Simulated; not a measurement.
# 5-layer 2H-WS2 (2H stacking) in a perpendicular field

Wanted: the out-of-plane response of the 5-layer 2H-WS2 (2H stacking). A positive field points along +c.

Program: an electronic-structure code. Level of theory: plane-wave DFT, PBE-D3(BJ), built-in PAW. Results are calculated unless marked as measured.

## (1) The starting structure

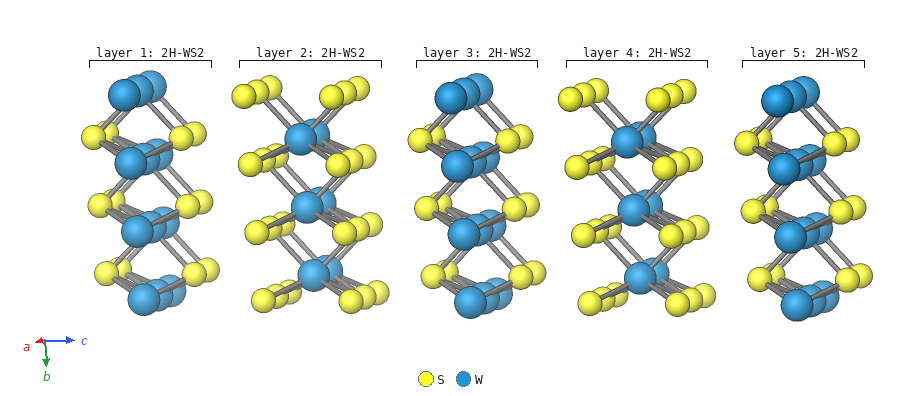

Start, viewed from the side, with the c axis across the page; sulfur yellow, tungsten blue. 2×3×1 cells are drawn. Bonds to atoms that aren't drawn are left out. Some periodic images of atoms are drawn too.

The cell holds 15 atoms: 10 S and 5 W. Cell: a = 3.180 Å, b = 3.180 Å, c = 89.778 Å, α = 90.0°, β = 90.0°, γ = 120.0°. Regions: layer 1: 2H-WS2, 3 atoms (2 S and 1 W); layer 2: 2H-WS2, 3 atoms (2 S and 1 W); layer 3: 2H-WS2, 3 atoms (2 S and 1 W); layer 4: 2H-WS2, 3 atoms (2 S and 1 W); layer 5: 2H-WS2, 3 atoms (2 S and 1 W). Vacuum lies along c.

## (2) Relaxation

The starting cell is a guess, so the in-plane lattice and the atoms are relaxed first, with the slab cut off from its images along the normal.

The input, input.yaml:

```yaml
crystal:
  lattice:
    - [3.18, 0.0, 0.0]
    - [-1.59, 2.753960784, 0.0]
    - [0.0, 0.0, 89.7781011657]
  atoms:
    - { symbol: S, position: [0.3333333333, 0.6666666667, 0.3363849269] }
    - { symbol: W, position: [0.0, 0.0, 0.3557416531] }
    - { symbol: S, position: [0.3333333333, 0.6666666667, 0.3750983792] }
    - { symbol: S, position: [0.0, 0.0, 0.4085141004] }
    - { symbol: W, position: [0.3333333333, 0.6666666667, 0.4278708265] }
    - { symbol: S, position: [0.0, 0.0, 0.4472275527] }
    - { symbol: S, position: [0.3333333333, 0.6666666667, 0.4806432739] }
    - { symbol: W, position: [0.0, 0.0, 0.5] }
    - { symbol: S, position: [0.3333333333, 0.6666666667, 0.5193567261] }
    - { symbol: S, position: [0.0, 0.0, 0.5527724473] }
    - { symbol: W, position: [0.3333333333, 0.6666666667, 0.5721291735] }
    - { symbol: S, position: [0.0, 0.0, 0.5914858996] }
    - { symbol: S, position: [0.3333333333, 0.6666666667, 0.6249016208] }
    - { symbol: W, position: [0.0, 0.0, 0.6442583469] }
    - { symbol: S, position: [0.3333333333, 0.6666666667, 0.6636150731] }
  periodic: [true, true, false]
kpoints:
  mp_grid: { grid: [12, 12, 1] }
hamiltonian:
  xc: pbe
  dispersion: d3bj
scf:
  occupations: { method: fermi_dirac, width: 0.05 }
  convergence: { dr2_threshold: 1.0e-09 }
relax:
  f_tol: 0.004
  max_steps: 90
  cell: {}
output:
  write_potential: true
  write_density: true
  volumetric_format: npy
```

On the command line:

```
$ dft run input.yaml --threads 4 --pin off --max-ram 8192MiB --backend cpu --events-out ev --progress --plain --runs-dir out
```

Numbers of over 12 decimals in the logs are rounded to 6 here.

The program printed:

```text
Warning: relax.cell: scf.convergence.dr2_threshold = 1e-9 eV is looser than the 9.67345728301e-11 eV advised for a relaxation that steers and ends on the stress (1e-10 eV for each atom of the cell: 15, times the square of relax.cell.stress_2d_tol = 0.05 N/m over 39.4 Å (the atoms' height at the walk's start and 5 Å past either face), 1.270e-2 GPa, over a crystal's default 0.05). What an SCF threshold leaves in a stress goes as its square root, and in the free energy as the threshold itself, and one threshold admits the most on a small cell: [figures from the program's tests cut] Set scf.convergence.dr2_threshold to 9.67345728301e-11 eV or tighter. [rest of the remark cut]
Engine: dft, aarch64-unknown-linux-gnu
Pseudopotentials: kind: paw
Pseudopotential: S, paw, valence charge 6, recommended cutoff 420 eV (normal), S.paw
Pseudopotential: W, paw, valence charge 14, recommended cutoff 420 eV (normal), W.paw
Functional definition: PBE
  parameter kappa = 0.804
  parameter beta = 0.066725
  exchange = pbe_x(kappa = kappa, mu = beta*pi^2/3)
  correlation = pbe_c(beta = beta)
Crystal: 15 atoms, lattice volume = 786.240 Å³
Basis set: ecut = 420 eV, 15457 PW (Γ), exchange–correlation on 48×48×1250 points (8 copies of the dense FFT grid, shifted against one another)
Bands: 80, of which v1, the nominal top of the filled ones, is band 65 counted from 1 (64 counted from 0)
Symmetry: 12 space group operations
Space group: P-6m2 (ITA 187), of the structure as read, at distance tolerance 9.2e-5 Å
k-points: 19 of 144 (time reversal used)
Non-local potential: S, projectors of the file, l = 0: 2, l = 1: 2, l = 2: 2
Non-local potential: W, projectors of the file, l = 0: 3, l = 1: 2, l = 2: 2, l = 3: 1
PAW form: soft (Blöchl's): semilocal exchange-correlation on the pseudo side does not see the compensation charge
PAW one-centre angular grid: S, 110 points (default); XC on 64 Gauss nodes
PAW one-centre angular grid: W, 590 points (default); XC on 64 Gauss nodes
Initial density: superposition of atomic densities (neutral atoms: chi_scale 0, normalization atom), corrected by the library's trained network
Initial wavefunctions: pseudopotential atomic-orbital guess
Functional: x = pbe(κ = 0.804, μ = 0.219515), c = pbe(β = 0.066725)
SCF iter   1: F=—  HF=-60960.393471 eV  |F-HF|=—  |Δ(HF+E_count)|=         —  Δρ=3.04e-3  dr2=1.06e-1  ethr=1.77e-3  ⟨swp⟩=11.3  Hψ=9484  notcnv=0
preconditioner: auto → Resta (q_TF=auto, 2.021 Å⁻¹)  ε∞=3.7  [insulator: Δε(μ)=0.993 eV  Ē_g=7.704 eV  σ=0.050 eV  W_gap=1.00  n_scr=56 (ndim 8)  ℏωp=12.6 eV  f_vac=0.633  D(μ)=0.00/eV (n_scr^D=0)  ε∞_Penn≈3.7  vacuum switching on, ρ_ref=4.3e-3 e/Å³]
SCF iter   2: F=—  HF=-60960.423183 eV  |F-HF|=—  |Δ(HF+E_count)|=   2.97e-2  Δρ=2.01e-3  dr2=1.11e-1  ethr=8.12e-5  ⟨swp⟩=3.9  Hψ=3639  notcnv=0  defer=98
SCF iter   3: F=—  HF=-60960.421271 eV  |F-HF|=—  |Δ(HF+E_count)|=   1.91e-3  Δρ=1.23e-3  dr2=1.10e-2  ethr=8.12e-5  ⟨swp⟩=3.4  Hψ=2712  notcnv=0  defer=93
SCF iter   4: F=—  HF=-60960.427183 eV  |F-HF|=—  |Δ(HF+E_count)|=   5.91e-3  Δρ=3.70e-4  dr2=2.62e-3  ethr=8.43e-6  ⟨swp⟩=3.2  Hψ=2988  notcnv=0  defer=91
SCF iter   5: F=—  HF=-60960.427163 eV  |F-HF|=—  |Δ(HF+E_count)|=   2.04e-5  Δρ=7.84e-5  dr2=7.36e-5  ethr=2.01e-6  ⟨swp⟩=3.5  Hψ=2965  notcnv=0  defer=91
SCF iter   6: F=—  HF=-60960.426980 eV  |F-HF|=—  |Δ(HF+E_count)|=   1.83e-4  Δρ=3.49e-5  dr2=2.48e-5  ethr=5.66e-8  ⟨swp⟩=3.1  Hψ=3288  notcnv=0  defer=88
SCF iter   7: F=—  HF=-60960.426994 eV  |F-HF|=—  |Δ(HF+E_count)|=   1.39e-5  Δρ=2.29e-5  dr2=3.48e-5  ethr=1.91e-8  ⟨swp⟩=2.8  Hψ=2564  notcnv=0  defer=88
SCF iter   8: F=—  HF=-60960.426986 eV  |F-HF|=—  |Δ(HF+E_count)|=   7.12e-6  Δρ=8.52e-6  dr2=1.62e-6  ethr=1.91e-8  ⟨swp⟩=2.3  Hψ=1999  notcnv=0  defer=88
SCF iter   9: F=—  HF=-60960.426382 eV  |F-HF|=—  |Δ(HF+E_count)|=   6.05e-4  Δρ=3.24e-6  dr2=2.87e-7  ethr=1.25e-9  ⟨swp⟩=3.2  Hψ=3109  notcnv=0  defer=96
SCF iter  10: F=—  HF=-60960.426382 eV  |F-HF|=—  |Δ(HF+E_count)|=   3.53e-8  Δρ=2.10e-6  dr2=1.24e-7  ethr=2.21e-10  ⟨swp⟩=3.1  Hψ=2696  notcnv=0  defer=96
SCF iter  11: F=—  HF=-60960.426382 eV  |F-HF|=—  |Δ(HF+E_count)|=   2.08e-8  Δρ=7.75e-7  dr2=1.01e-8  ethr=9.56e-11  ⟨swp⟩=2.7  Hψ=2398  notcnv=0  defer=96
SCF iter  12: F=-60960.426382 eV  HF=-60960.426382 eV  |F-HF|=7.13e-10  |Δ(HF+E_count)|=   2.50e-8  Δρ=2.16e-7  dr2=5.87e-10  ethr=1.00e-12  ⟨swp⟩=10.7  Hψ=14329  notcnv=0
SCF 1 converged in 12 iterations: F = -60960.426382 eV  dr2 = 5.87e-10
  greatest PAW one-centre occupation: 1.000 electrons in one spin orbital (limit 2), on the W atom at site 13 (counted from 0), in its partial waves of l = 0
relax step   1: F+E_penalty+E_count = -60960.42638183 eV  Δ(F+E_penalty+E_count) = +0.000e0 eV  max|allowed force component| = 2.684e0 eV/Å  Δτ_max = 0.0000 Å  P = -32.877 N/m  Ω = 786.240 Å³  fix = [c, alpha, beta]  reactions: c -0.000 N/m  (12 SCF iters, accepted)
Crystal: 15 atoms, lattice volume = 773.514 Å³
Basis set: ecut = 420 eV, 14941 PW (Γ), exchange–correlation on 48×48×1250 points (8 copies of the dense FFT grid, shifted against one another)
Initial density: handed on by an earlier stage of this run
Initial wavefunctions: those handed on with the density
iter 1 solved again at ethr=1.05e-3 eV; its pass at ethr=3.10e-3 eV (dr2=1.37e0 eV) is discarded
SCF iter   1: F=—  HF=-60963.022817 eV  |F-HF|=—  |Δ(HF+E_count)|=         —  Δρ=1.00e-2  dr2=1.39e0  ethr=1.05e-3  ⟨swp⟩=2.9  Hψ=11282  notcnv=0
preconditioner: auto → Resta (q_TF=auto, 2.027 Å⁻¹)  ε∞=3.2  [insulator: Δε(μ)=1.252 eV  Ē_g=8.449 eV  σ=0.050 eV  W_gap=1.00  n_scr=56 (ndim 8)  ℏωp=12.7 eV  f_vac=0.639  D(μ)=0.00/eV (n_scr^D=0)  ε∞_Penn≈3.2  vacuum switching on, ρ_ref=5.2e-3 e/Å³]
SCF iter   2: F=—  HF=-60962.798595 eV  |F-HF|=—  |Δ(HF+E_count)|=   2.24e-1  Δρ=4.82e-3  dr2=2.78e-1  ethr=1.05e-3  ⟨swp⟩=3.6  Hψ=2834  notcnv=0
SCF iter   3: F=—  HF=-60962.752731 eV  |F-HF|=—  |Δ(HF+E_count)|=   4.59e-2  Δρ=2.52e-3  dr2=4.00e-2  ethr=2.14e-4  ⟨swp⟩=3.3  Hψ=2908  notcnv=0  defer=79
SCF iter   4: F=—  HF=-60962.747413 eV  |F-HF|=—  |Δ(HF+E_count)|=   5.32e-3  Δρ=6.40e-4  dr2=3.21e-3  ethr=3.08e-5  ⟨swp⟩=3.2  Hψ=3040  notcnv=0  defer=76
SCF iter   5: F=—  HF=-60962.747426 eV  |F-HF|=—  |Δ(HF+E_count)|=   1.29e-5  Δρ=1.92e-4  dr2=1.60e-3  ethr=2.47e-6  ⟨swp⟩=3.6  Hψ=3079  notcnv=0  defer=76
SCF iter   6: F=—  HF=-60962.747294 eV  |F-HF|=—  |Δ(HF+E_count)|=   1.32e-4  Δρ=9.14e-5  dr2=1.80e-4  ethr=1.23e-6  ⟨swp⟩=2.7  Hψ=2214  notcnv=0  defer=76
[...]
relax step   7: F+E_penalty+E_count = -60962.97799823 eV  Δ(F+E_penalty+E_count) = -1.171e-3 eV  max|allowed force component| = 2.938e-2 eV/Å  Δτ_max = 0.1359 Å  P = -0.169 N/m  Ω = 774.334 Å³  energy of the carried Pulay correction = +6.166e-4 eV  fix = [c, alpha, beta]  reactions: c -0.000 N/m  (13 SCF iters, accepted)
relax step   8: F+E_penalty+E_count = -60962.98008514 eV  Δ(F+E_penalty+E_count) = -2.087e-3 eV  max|allowed force component| = 5.951e-3 eV/Å  Δτ_max = 0.0630 Å  P = -0.079 N/m  Ω = 774.111 Å³  energy of the carried Pulay correction = +6.282e-4 eV  fix = [c, alpha, beta]  reactions: c -0.000 N/m  (12 SCF iters, accepted)
relax step   9: F+E_penalty+E_count = -60962.98014517 eV  Δ(F+E_penalty+E_count) = -6.002e-5 eV  max|allowed force component| = 6.478e-4 eV/Å  Δτ_max = 0.0056 Å  P = +0.067 N/m  Ω = 773.888 Å³  energy of the carried Pulay correction = +6.399e-4 eV  fix = [c, alpha, beta]  reactions: c +0.000 N/m  (10 SCF iters, accepted)
relax step  10: F+E_penalty+E_count = -60962.98014284 eV  Δ(F+E_penalty+E_count) = +2.326e-6 eV  max|allowed force component| = 4.773e-4 eV/Å  Δτ_max = 0.0018 Å  P = -0.015 N/m  Ω = 774.025 Å³  energy of the carried Pulay correction = +6.327e-4 eV  fix = [c, alpha, beta]  reactions: c -0.000 N/m  (8 SCF iters, accepted)
Initial wavefunctions: pseudopotential atomic-orbital guess (no wavefunctions were taken with the density)
iter 1 solved again at ethr=1.55e-7 eV; its pass at ethr=3.10e-3 eV (dr2=2.01e-4 eV) is discarded
SCF iter   1: F=—  HF=-60962.979945 eV  |F-HF|=—  |Δ(HF+E_count)|=         —  Δρ=1.57e-5  dr2=2.83e-7  ethr=1.55e-7  ⟨swp⟩=7.2  Hψ=18164  notcnv=0
preconditioner: auto → Resta (q_TF=auto, 2.027 Å⁻¹)  ε∞=3.2  [insulator: Δε(μ)=0.993 eV  Ē_g=8.453 eV  σ=0.050 eV  W_gap=1.00  n_scr=56 (ndim 8)  ℏωp=12.7 eV  f_vac=0.655  D(μ)=0.00/eV (n_scr^D=0)  ε∞_Penn≈3.2  vacuum switching on, ρ_ref=5.2e-3 e/Å³]
SCF iter   2: F=—  HF=-60962.979415 eV  |F-HF|=—  |Δ(HF+E_count)|=   5.30e-4  Δρ=7.96e-6  dr2=7.88e-8  ethr=2.18e-10  ⟨swp⟩=5.8  Hψ=5817  notcnv=0
SCF iter   3: F=—  HF=-60962.979415 eV  |F-HF|=—  |Δ(HF+E_count)|=   4.27e-8  Δρ=2.01e-6  dr2=7.74e-8  ethr=6.06e-11  ⟨swp⟩=2.9  Hψ=3206  notcnv=0
SCF iter   4: F=-60962.979415 eV  HF=-60962.979415 eV  |F-HF|=2.12e-9  |Δ(HF+E_count)|=   8.02e-9  Δρ=4.79e-7  dr2=9.09e-10  ethr=1.00e-12  ⟨swp⟩=18.0  Hψ=17538  notcnv=0
SCF 11 converged in 4 iterations: F = -60962.979415 eV  dr2 = 9.09e-10
relax step  11: F+E_penalty+E_count = -60962.97941483 eV  Δ(F+E_penalty+E_count) = +7.280e-4 eV  max|allowed force component| = 4.105e-4 eV/Å  Δτ_max = 0.0000 Å  P = -0.005 N/m  Ω = 774.025 Å³  fix = [c, alpha, beta]  reactions: c -0.000 N/m  stress off target by 5.12e-3 N/m on what of the cell is left free  SCF on the basis re-selected at this cell (its energy is not comparable with the rows above)  (4 SCF iters)
basis re-selected at this cell: Δ(F+E_penalty+E_count) = +7.280e-4 eV, ΔP = +0.010 N/m vs the last step (what re-selecting the basis moved, of the pressure what is left beyond the Pulay correction that the steps carried, after the strain that the cell walked since its last selection, with what the two solves' SCF thresholds leave and, on support functions, any second-order correction that the steps lacked; it is no m [...]
WARN: The output density's exchange-correlation potential varies sharply where the density is thin. Do not read a vacuum level from v_tot or v_xc, or from such a field of the output density. On a cell that repeats whose density bears no net charge and no dipole along the vacuum's axis use v_es (v_loc + v_h of the components); under efield.dipole_correction with no amplitude use v_es + v_field, which holds any externa [...]
SCF converged after 4 iterations
Free energy (F): -60962.979415 eV
Harris-Foulkes:  -60962.979415 eV  (|F-HF|=2.12e-9)
Internal energy: -60962.979413 eV  (E = F + TS)
E sigma→0 (E₀):  -60962.979414 eV
Entropy (-TS):   -0.000002 eV (-0.000 meV/atom)
Fermi energy:    -4.608953 eV
--- Per-component energies (eV) ---
  E_band       = -3113.674584
  E_kinetic    = 3335.492782
  E_local      = -2213709.322471  (includes V_loc(G=0)·N_el)
  E_nonlocal   = 286.933217
  E_hartree    = 1104863.244241
  E_xc         = -2312.577354
  E_vxc        = -2077.632818  (∫ρ·V_xc dr)
  E_paw        = -48815.795241  (= ΣΔE_a)
  E_vpaw       = -675.619690  (= ΣTr[D̂ρ^β])
  E_aug_tail   = -0.000310  (compensation charges beyond the density's cutoff)
  E_ewald      = 1095395.172468
  E_disp       = -6.126745  (pairwise vdW)
  E_smearing   = -0.000002  (= −TS)
  E_closure    = 0.000000  (closes the sum)
  Σ components = -60962.979415   (vs F -60962.979415, Δ=0.00e0)
--- Forces (eV/Å), atoms counted from 1 ---
  atom   1  S     -0.00000000    -0.00000000     0.00041050
  atom   2  W      0.00000000     0.00000000     0.00011013
  atom   3  S      0.00000000    -0.00000000    -0.00024886
  atom   4  S     -0.00000000     0.00000000     0.00037069
  atom   5  W      0.00000000    -0.00000000     0.00002112
  atom   6  S     -0.00000000     0.00000000    -0.00012260
  atom   7  S      0.00000000    -0.00000000     0.00008661
  atom   8  W     -0.00000000     0.00000000    -0.00000000
  atom   9  S      0.00000000    -0.00000000    -0.00008661
  atom  10  S      0.00000000     0.00000000     0.00012260
  atom  11  W     -0.00000000    -0.00000000    -0.00002112
  atom  12  S     -0.00000000     0.00000000    -0.00037069
  atom  13  S      0.00000000    -0.00000000     0.00024886
  atom  14  W      0.00000000     0.00000000    -0.00011013
  atom  15  S      0.00000000    -0.00000000    -0.00041050
  max |Σ_I F_I| component: 6.13e-17 eV/Å
--- 2D stress c σ (N/m, compression-positive) ---
       -0.005120      -0.000000       0.000000
       -0.000000      -0.005120       0.000000
        0.000000       0.000000      -0.000000
  P = ½ c Tr σ = -0.0051 N/m
--- Band table (eV; the first three rows and the last of 19) ---
  k-point 0: bands = [... 61 lower, -5.7713, -5.4314, -5.1962, -5.0607, -2.7811, -2.7811, -2.7802, -2.7802, ... 11 higher]
  k-point 1: bands = [... 61 lower, -5.8232, -5.5565, -5.3848, -5.2930, -2.8931, -2.8871, -2.8683, -2.8654, ... 11 higher]
  k-point 2: bands = [... 61 lower, -6.1047, -5.9913, -5.9376, -5.9190, -3.4734, -3.3865, -3.2477, -3.0940, ... 11 higher]
  k-point 18: bands = [... 61 lower, -5.7714, -5.7108, -5.6497, -5.6063, -3.7650, -3.7646, -3.7644, -3.7512, ... 11 higher]
  the weakly bound empty levels are not read free of the cell's end (no_gap_told)
--- Relaxed structure (10 steps of the walk, 10 accepted, 1 SCFs on fresh bases) ---
  F+E_penalty+E_count = -60962.97941483 eV   max|allowed force component| = 4.105e-4 eV/Å   (the final SCF, on the basis selected at the relaxed cell)
  cell:  # Å, volume = 774.0250 Å³
    - [3.155201, -1.3766484472217914e-18, 0]
    - [-1.577600, 2.732484, 0]
    - [0, 0, 89.7781011657]
  atoms:
    - { symbol: S, position: [0.333333, 0.666667, 0.347098] }
    - { symbol: W, position: [-4.6608296829096576e-18, -2.0395208157718868e-17, 0.364664] }
    - { symbol: S, position: [0.333333, 0.666667, 0.382208] }
    - { symbol: S, position: [-3.2988292051976037e-18, -2.039520815771886e-17, 0.414829] }
    - { symbol: W, position: [0.333333, 0.666667, 0.432366] }
    - { symbol: S, position: [-1.3975150811968807e-18, -2.0395208157718868e-17, 0.449903] }
    - { symbol: S, position: [0.333333, 0.666667, 0.482464] }
    - { symbol: W, position: [0, -2.0395208157718862e-17, 0.500000] }
    - { symbol: S, position: [0.333333, 0.666667, 0.517536] }
    - { symbol: S, position: [1.3975150811972027e-18, -2.0395208157718868e-17, 0.550097] }
    - { symbol: W, position: [0.333333, 0.666667, 0.567634] }
    - { symbol: S, position: [3.298829205197774e-18, -2.0395208157718853e-17, 0.585171] }
    - { symbol: S, position: [0.333333, 0.666667, 0.617792] }
    - { symbol: W, position: [4.6608296829095e-18, -2.0395208157718862e-17, 0.635336] }
    - { symbol: S, position: [0.333333, 0.666667, 0.652902] }
```

Wall time 9.9 min (4 threads of Arm Neoverse V1, shared host); peak memory 2 GiB; 39 min of CPU time.

Relaxation path:

| step | energy less that of the first step (eV) | largest force component (eV/Å) | volume (Å³) |
| --- | --- | --- | --- |
| 1 | 0.0000 | 2.6844 | 786.24 |
| 2 | -2.3203 | 0.7182 | 773.51 |
| 3 | -2.4601 | 0.1798 | 772.18 |
| 4 | -2.4987 | 0.0702 | 772.87 |
| 5 | -2.5333 | 0.0708 | 773.36 |
| 6 | -2.5504 | 0.0300 | 773.23 |
| 7 | -2.5516 | 0.0294 | 774.33 |
| 8 | -2.5537 | 0.0060 | 774.11 |
| 9 | -2.5538 | 0.0006 | 773.89 |
| 10 | -2.5538 | 0.0005 | 774.03 |
| 11* | -2.5530 | 0.0004 | 774.03 |

Relaxation steps marked * repeat the geometry before them on a plane-wave basis chosen anew for their cell, so energy and pressure can jump there.

The run keeps the 12 symmetry operations that it works with, so distortions that break them were not tested.

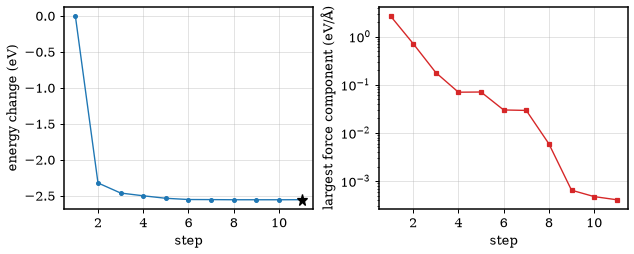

Energy and largest force along the relaxation. Stars mark steps on a basis chosen anew.

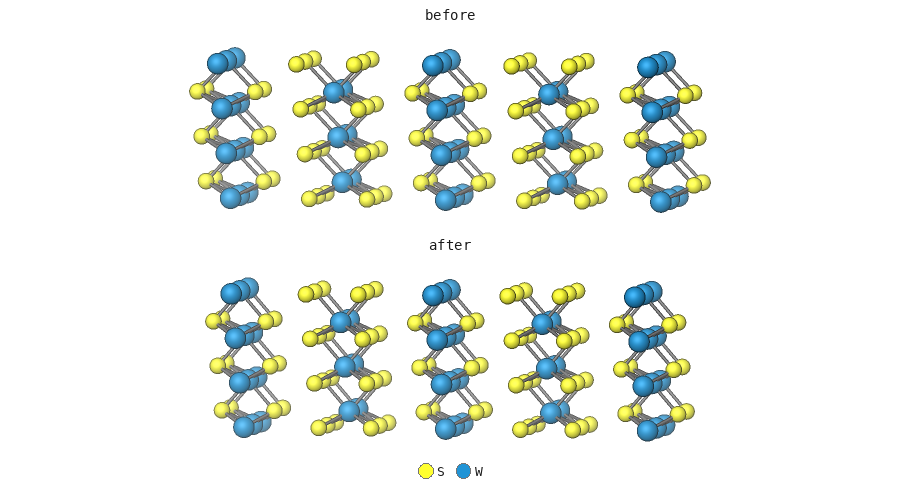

The structure before and after the relaxation, drawn at the same scale. Bonds to atoms that aren't drawn are left out.

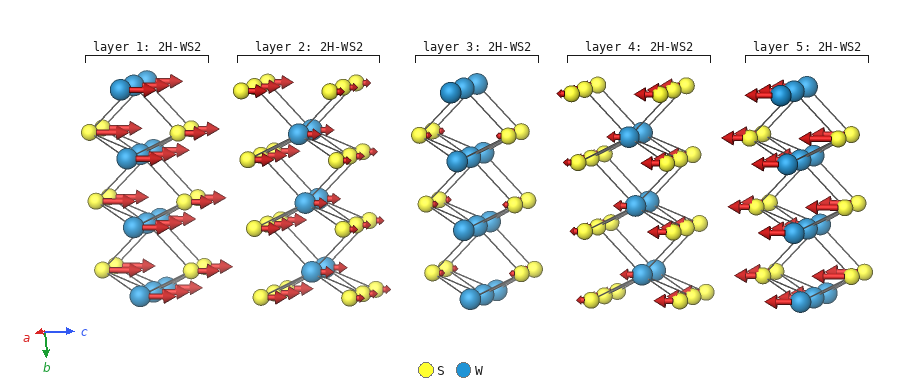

Displacements in the relaxation, exaggerated, measured against the changing cell; the longest in the cell stands for 0.96 Å. Bonds to atoms that aren't drawn are left out. 2×3×1 cells are drawn. Some periodic images of atoms are drawn too.

```csv
cell as run,before,after,change
a (Å),3.180,3.155,-0.8 %
b (Å),3.180,3.155,-0.8 %
```

The atoms that moved most (Å, along periodic axes as changes of fractional coordinates times the final cell, across vacuum about the mean position):

```csv
atom,dx,dy,dz,length
S15,0.000,0.000,-0.962,0.962
S1,0.000,0.000,0.962,0.962
W14,0.000,0.000,-0.801,0.801
W2,0.000,0.000,0.801,0.801
S13,0.000,0.000,-0.638,0.638
S3,0.000,0.000,0.638,0.638
S12,0.000,0.000,-0.567,0.567
S4,0.000,0.000,0.567,0.567
```

The lattice constant a goes from 3.180 to 3.155 Å.

(Part 1 of 2 ends here.)

[Logs are printed without paths, hosts, clocks, repeated set-up lines and the standing remarks that a program may print on its own settings, such as how far it seeks lower states.]

[Hosts, paths, dates, database ids (printed as entryN), source tags and the programs' standing remarks are cut or masked in the printed files.]

[Maps of the electrostatic potential energy from the program leave out the sawtooth potential of an applied field or a dipole correction, so their vacuum need not be flat; planar profiles and work functions include it.]
